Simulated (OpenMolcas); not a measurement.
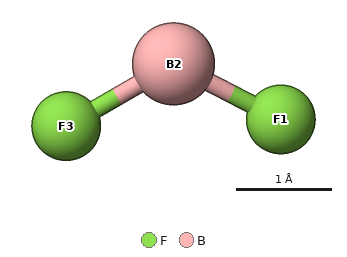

Figure 1. The structure as given in the input (ball-and-stick view, seen at a tilt; atoms are numbered from 1 in the order of the input).

Single-point calculation of BF2 (charge +1) (part 1 of 2)

The run: single-point calculation of BF2, charge +1. Method and program: CASPT2/ANO-S-VDZP (OpenMolcas 26.06).

The geometry is that of the parent species in another charge or spin state. The geometry comes from this level: PBE0-D4/def2-TZVP.

Log:
```
--- Start Module: gateway ---

                                              &GATEWAY

                       available to each process: 1.9 GB of memory, 1 thread

++    Symmetry information:
      ---------------------

                    Character Table for C1

                             E
                    a        1  x, y, xy, Rz, z, xz, Ry, yz, Rx, I
--

++    Basis set information:
      ----------------------

      Basis set label: F.ANO-S...3S2P1D.

      Electronic valence basis set:
      ------------------
      Associated Effective Charge   9.000000 au
      Associated Actual Charge      9.000000 au
      Nuclear Model: Point charge

      Shell  nPrim  nBasis  Cartesian Spherical Contaminant
         s      10       3        X
         p       6       2        X
         d       3       1                 X

      Basis set label: B.ANO-S...3S2P1D.

      Electronic valence basis set:
      ------------------
      Associated Effective Charge   5.000000 au
      Associated Actual Charge      5.000000 au
      Nuclear Model: Point charge

      Shell  nPrim  nBasis  Cartesian Spherical Contaminant
         s      10       3        X
         p       6       2        X
         d       3       1                 X

      Basis set label: F.ANO-S...3S2P1D.

      Electronic valence basis set:
      ------------------
      Associated Effective Charge   9.000000 au
      Associated Actual Charge      9.000000 au
      Nuclear Model: Point charge

      Shell  nPrim  nBasis  Cartesian Spherical Contaminant
         s      10       3        X
         p       6       2        X
         d       3       1                 X
--

++    Molecular structure info:
      -------------------------

                    ************************************************
                    **** Cartesian Coordinates / bohr, angstrom ****
                    ************************************************

     Center  Label                x              y              z                     x              y              z
        1      F1               0.969618      -1.973441       0.302356              0.513100      -1.044300       0.160000
        2      B2               0.527234       0.454479       0.342607              0.279000       0.240500       0.181300
        3      F3              -1.517261       1.396319      -0.670097             -0.802900       0.738900      -0.354600

                    ***************************************
                    *    InterNuclear Distances / bohr    *
                    ***************************************

               1 F1            2 B2            3 F3
    1 F1       0.000000
    2 B2       2.468222        0.000000
    3 F3       4.299478        2.468317        0.000000

                    *******************************************
                    *    InterNuclear Distances / angstrom    *
                    *******************************************

               1 F1            2 B2            3 F3
    1 F1       0.000000
    2 B2       1.306127        0.000000
    3 F3       2.275186        1.306177        0.000000

                    **************************************
                    *    Valence Bond Angles / degree    *
                    **************************************
                          Atom centers                 Phi
                      1 F1       2 B2       3 F3       121.14
--

            Nuclear Potential Energy             55.30228428 au

--- Stop Module: gateway /rc=_RC_ALL_IS_WELL_ ---

--- Start Module: seward ---

                                              &SEWARD

                       available to each process: 1.9 GB of memory, 1 thread

               SEWARD will generate:
                  Multipole Moment integrals up to order  2
                  Kinetic Energy integrals
                  Nuclear Attraction integrals (point charge)
                  One-Electron Hamiltonian integrals
                  Velocity integrals
                  Orbital angular momentum around ( -0.0939  -0.1216  -0.0656 )
                  Velocity quadrupole around ( -0.0939  -0.1216  -0.0656 )
                  RI decomposed two-electron repulsion integrals stored Cholesky style
                   - acCD auxiliary basis
                   - CD Threshold:   1.00E-04

                   Integrals are discarded if absolute value <: 1.00E-14
                   Integral cutoff threshold is set to       <: 1.00E-16

            Nuclear Potential Energy             55.30228428 au

      Basis set specifications :
      Symmetry species         a
      Basis functions           42

--- Stop Module: seward /rc=_RC_ALL_IS_WELL_ ---
--- Module seward spent 1 second ---

--- Start Module: rasscf ---

                                              &RASSCF

                       available to each process: 1.9 GB of memory, 1 thread

      Header of the ONEINT file:
      --------------------------

      OrdInt status: non-squared

      Cartesian coordinates in angstrom:
      -----------------------------------------------------
      No.  Label        X            Y            Z
      -----------------------------------------------------
       1   F1         0.51310000  -1.04430000   0.16000000
       2   B2         0.27900000   0.24050000   0.18130000
       3   F3        -0.80290000   0.73890000  -0.35460000
      -----------------------------------------------------
      Nuclear repulsion energy =   55.30228428

++    Wave function specifications:
      -----------------------------

      Number of closed shell electrons          18
      Number of electrons in active shells       4
      Max number of holes in RAS1 space          0
      Max nr of electrons in RAS3 space          0
      Number of inactive orbitals                9
      Number of active orbitals                  4
      Number of secondary orbitals              29
      Spin quantum number                      0.0
      State symmetry                             1
--

++    Orbital specifications:
      -----------------------

      Symmetry species                           1
                                                 a
      Frozen orbitals                            0
      Inactive orbitals                          9
      Active orbitals                            4
      RAS1 orbitals                              0
      RAS2 orbitals                              4
      RAS3 orbitals                              0
      Secondary orbitals                        29
      Deleted orbitals                           0
      Number of basis functions                 42
--

++    CI expansion specifications:
      ----------------------------

      Number of CSFs                            20
      Number of spin combinations               21
      Number of determinants                    36
      Number of root(s) required                 1
      Root chosen for geometry opt.              1
      CI root used                               1

      highest root included in the CI            1
      max. size of the explicit Hamiltonian     20
--

++    Optimization specifications:
      ----------------------------

      RASSCF algorithm: LK RI/DF
      Maximum number of macro iterations       200
      Maximum number of SX iterations          100
      Threshold for RASSCF energy            1.000E-08
      Threshold for max MO rotation          1.000E-01
      Threshold for max BLB element          1.000E-04
      Level shift parameter                  5.000E-01
      Make Quasi-Newton update
--

      The MO-coefficients are taken from the file:
      step2.RasOrb
      Title: RASSCF average (pseudo-natural) orbitals

      Total molecular charge    1.00

      ************************************************************************************************************************
      *                                            Wave function control section                                             *
      ************************************************************************************************************************

                                         RASSCF iterations: Energy and convergence statistics
                                         ----------------------------------------------------

          iter iter root      energy       change     param      element    value   shift minimum  type update hh:mm:ss
 Nr of preliminary CI iterations:   1
        1   1  101    1  -223.23683093    0.00E+00  -4.44E-01*   6  21 1 -7.65E-02*  0.00   0.00    SX    NO    0:00:00
        2   1   18    1  -223.29667959   -5.98E-02* -8.20E-02    7  12 1  2.66E-02*  0.00   0.00    SX    NO    0:00:00
        3   1   15    1  -223.30117508   -4.50E-03* -2.31E-02    7  20 1 -1.28E-02*  0.00   0.00    SX    NO    0:00:00
        4   1   12    1  -223.30205707   -8.82E-04*  1.41E-02    8  22 1  6.91E-03*  0.00   0.00    SX    NO    0:00:00
        5   1   12    1  -223.30229658   -2.40E-04*  1.73E-02    7  20 1 -5.06E-03*  0.00   1.02    QN   YES    0:00:00
        6   1   12    1  -223.30251872   -2.22E-04*  2.95E-02    9  28 1  3.01E-03*  0.00   1.95    QN   YES    0:00:00
        7   1   12    1  -223.30272284   -2.04E-04*  2.72E-02    7  20 1  1.94E-03*  0.00   1.51    QN   YES    0:00:00
        8   1   12    1  -223.30283196   -1.09E-04*  2.89E-02    7  20 1  2.54E-03*  0.00   1.88    QN   YES    0:00:00
        9   1   11    1  -223.30292218   -9.02E-05*  2.05E-02    7  20 1  2.10E-03*  0.00   1.78    LS   YES    0:00:00
       10   1   11    1  -223.30294138   -1.92E-05* -5.68E-03    7  20 1  1.72E-03*  0.00   1.04    QN   YES    0:00:00
       11   1   10    1  -223.30295855   -1.72E-05* -3.10E-03   11  18 1 -8.13E-04*  0.00   1.55    LS   YES    0:00:00
       12   1   10    1  -223.30296211   -3.56E-06* -1.61E-03   11  18 1 -3.43E-04*  0.00   1.24    QN   YES    0:00:00
       13   1    9    1  -223.30296299   -8.75E-07* -3.15E-04   11  18 1 -9.47E-05   0.00   1.10    QN   YES    0:00:00
       14   1    8    1  -223.30296309   -1.05E-07* -2.79E-04    9  19 1  5.90E-05   0.00   1.27    QN   YES    0:00:00
       15   1    7    1  -223.30296312   -2.71E-08* -1.34E-04    5  31 1  4.39E-05   0.00   0.77    QN   YES    0:00:00
       16   1    7    1  -223.30296312   -3.30E-09  -1.80E-05    5  31 1 -3.69E-05   0.00   0.58    QN   YES    0:00:00
      Convergence after 16 iterations
       17   1    7    1  -223.30296313   -2.57E-09  -1.80E-05    7  19 1 -7.88E-06   0.00   0.58    QN   YES    0:00:00

      ************************************************************************************************************************
                                                      Wave function printout:
                       occupation of active orbitals, and spin coupling of open shells (u,d: Spin up or down)
      ************************************************************************************************************************

      Note: transformation to natural orbitals
      has been made, which may change the order of the CSFs.
```

Timing: the OpenMolcas run behind this (3 atoms in its input) needed 5.1 s of wall time on one thread of Intel Xeon Platinum 8175M (Skylake/Cascade Lake). The command was `pymolcas step4.input > step4.log`. The host was shared with other jobs.
